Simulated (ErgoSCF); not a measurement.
# One shape, several levels: BNH6 (SMILES [BH3-][NH3+])

Aim: a comparison of 5 runs (HF/STO-3G, HF/def2-SVP, B3LYP/cc-pVDZ, PBE0/def2-SVP, BLYP/def2-SVPD) of BNH6. 

The calculation is run with ErgoSCF 3.8.

### Step 1. Starting point

The species is BNH6 (8 atoms), meant as a singlet with charge 0. As SMILES, `[BH3-][NH3+]`. The coordinates come from a PBE0-D4/def2-TZVP relaxation.

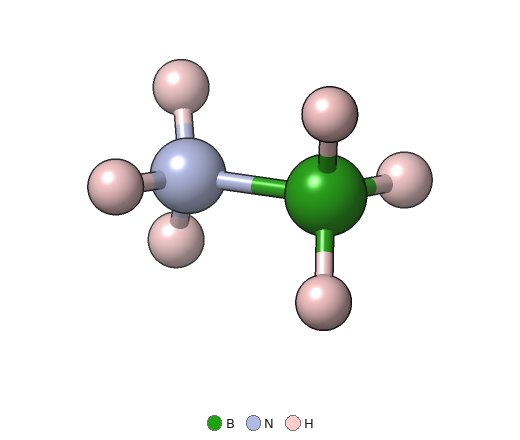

The structure, seen from a chosen angle (boron green, nitrogen light blue, hydrogen pink).

### Step 2. The energy at HF/STO-3G (run 1)

input.ego

```
# single point, BH6N
set_nthreads(1)
molecule_inline Angstrom
B       -0.191300       0.250800      -0.775400
N        0.206500      -0.255100       0.731700
H       -0.078200      -0.728400      -1.481000
H       -1.332600       0.649700      -0.687200
H        0.604400       1.126600      -1.038400
H        0.140800       0.507000       1.398700
H        1.156600      -0.611300       0.755300
H       -0.414000      -0.996500       1.040500
EOF
scf.use_diagonalization = 1
scf.output_mulliken_pop = 1
scf.max_number_of_iterations = 120
basis = "STO-3G"
tmpdir = "."
charge = 0
run "HF"
```

The basis set STO-3G is read from a file made from the Basis Set Exchange's data (not shown).

Launch:

```sh
$ ergo input.ego
```

The program printed:

```text
[...]
INSC SCF_general constructor, number of basis functions: 16
[...]
INSC Energy   1 =        -60.84123955469
[...]
INDE E_LUMO =          0.52398601414
[...]
INSC Energy   9 =        -81.59395332752  ( diff     -0.000000000011070 )
[...]
RESC CONVERGED after   9 iterations.
RESC FINAL ENERGY:        -81.59395332752
[...]
INSC SCF: dipole_moment_x [atomic units] =       0.56179729
INSC SCF: dipole_moment_y [atomic units] =      -0.71435388
INSC SCF: dipole_moment_z [atomic units] =       2.12812756
[...]
```

Wall time 0.81 s (1 thread of Arm Neoverse V1, shared host); peak memory 0.26 GiB.

### Step 3. The energy at HF/def2-SVP (run 2)

input.xyz

```xyz
8

B     -0.191300     0.250800    -0.775400
N      0.206500    -0.255100     0.731700
H     -0.078200    -0.728400    -1.481000
H     -1.332600     0.649700    -0.687200
H      0.604400     1.126600    -1.038400
H      0.140800     0.507000     1.398700
H      1.156600    -0.611300     0.755300
H     -0.414000    -0.996500     1.040500
```

job.ego

```
set_nthreads(1)
molecule "input.xyz"
scf.use_diagonalization = 1
basis = "def2-SVP"
tmpdir = "."
scf.output_mulliken_pop = 1
scf.max_number_of_iterations = 120
spin_polarization = 0
run "HF"
```

The basis set def2-SVP is read from a file made from the Basis Set Exchange's data (not shown).

Launch:

```sh
$ ergo job.ego
```

The program printed:

```text
[...]
INSC SCF_general constructor, number of basis functions: 58
[...]
INSC Energy   1 =        -21.17639043031
[...]
INDE E_LUMO =          0.13215345094
[...]
INSC Energy  13 =        -82.55970179860  ( diff     -0.000000000000824 )
[...]
RESC CONVERGED after  13 iterations.
RESC FINAL ENERGY:        -82.55970179860
[...]
INSC SCF: dipole_moment_x [atomic units] =       0.54909962
INSC SCF: dipole_moment_y [atomic units] =      -0.69816569
INSC SCF: dipole_moment_z [atomic units] =       2.07992789
[...]
```

Run time: 6.6 s. Hardware: 1 thread of Arm Neoverse V1, shared host; peak memory 0.26 GiB.

### Step 4. A single-point energy at B3LYP/cc-pVDZ (run 3)

ergo.in

```
# B3LYP-G on BH6N
set_nthreads("env")
molecule_inline
B     -0.36150461     0.47394331    -1.46529364
N      0.39022844    -0.48206913     1.38271261
H     -0.14777658    -1.37647651    -2.79868439
H     -2.51824903     1.22775506    -1.29861979
H      1.14215047     2.12896545    -1.96229161
H      0.26607344     0.95809115     2.64315993
H      2.18565724    -1.15518958     1.42731014
H     -0.78234662    -1.88311208     1.96626003
EOF
basis = "cc-pVDZ"
XC.angint = 41
scf.max_number_of_iterations = 120
scf.use_diagonalization = 1
scf.output_mulliken_pop = 1
tmpdir = "."
XC.sparse_mode = 0
XC.radint = 1e-11
run "B3LYP-G"
```

The basis set cc-pVDZ is read from a file made from the Basis Set Exchange's data (not shown).

Launch:

```sh
$ ergo ergo.in
```

The program printed:

```text
[...]
INDF Weighted mixed functional:
[...]
INSC Energy   1 =        -25.60168668015
[...]
INDE E_LUMO =          0.00826843184
[...]
INSC Energy  13 =        -83.21848119954  ( diff     -0.000000000002274 )
[...]
RESC CONVERGED after  13 iterations.
RESC FINAL ENERGY:        -83.21848119954
[...]
INSC SCF: dipole_moment_x [atomic units] =       0.53220535
INSC SCF: dipole_moment_y [atomic units] =      -0.67670560
INSC SCF: dipole_moment_z [atomic units] =       2.01599676
[...]
```

Run time: 14 s. Hardware: 1 thread of Arm Neoverse V1, shared host; peak memory 0.26 GiB.

Run 4 isn't shown in full; the table further down has it.

### Step 5. A single-point energy at BLYP/def2-SVPD (run 5)

Changes to input.xyz since step 3:

```diff
@@ -1,3 +1,3 @@
 8
-
+BH6N
 B     -0.191300     0.250800    -0.775400
```

ergo.in

```
set_nthreads(1)
molecule "input.xyz"
XC.radint = 1e-11
tmpdir = "."
XC.angint = 41
basis = "def2-SVPD"
XC.sparse_mode = 0
scf.output_mulliken_pop = 1
spin_polarization = 0
scf.max_number_of_iterations = 120
scf.use_diagonalization = 1
run "BLYP"
```

The basis set def2-SVPD is read from a file made from the Basis Set Exchange's data (not shown).

Launch:

```sh
$ ergo ergo.in
```

The program printed:

```text
[...]
INDF Weighted mixed functional:
[...]
INSC Energy   1 =        -22.16791949646
[...]
INDE E_LUMO =         -0.03913104515
[...]
INSC Energy  14 =        -83.10175681660  ( diff     -0.000000000007873 )
[...]
RESC CONVERGED after  14 iterations.
RESC FINAL ENERGY:        -83.10175681660
[...]
INSC SCF: dipole_moment_x [atomic units] =       0.50863059
INSC SCF: dipole_moment_y [atomic units] =      -0.64672181
INSC SCF: dipole_moment_z [atomic units] =       1.92667550
[...]
```

Run time: 15 s. Hardware: 1 thread of Arm Neoverse V1, shared host; peak memory 0.26 GiB.

### Step 6. All runs side by side

```
run           level  integration grid  radint  energy (Eh)  dipole moment (D)  wall time
  1       HF/STO-3G                 –       –   -81.593953               5.88     0.81 s
  2     HF/def2-SVP                 –       –   -82.559702               5.75      6.6 s
  3   B3LYP/cc-pVDZ             Turbo   1e-11   -83.218481               5.57       14 s
  4   PBE0/def2-SVP             Turbo   1e-11   -83.040730               5.68        9 s
  5  BLYP/def2-SVPD             Turbo   1e-11   -83.101757               5.32       15 s
```

### Step 7. Results

| quantity | value |
| --- | --- |
| run 5: total energy | -83.10176 Eh |
| run 5: dipole moment | 5.32 D |

In words: The dipole moment (its size) runs from 5.32 D (BLYP/def2-SVPD) to 5.88 D (HF/STO-3G). The two ends differ in method and basis. Totals of different functionals can't be ranked against each other. In run 1 the basis is minimal, so the values are rough. All runs together took 45 s, the longest 15 s.
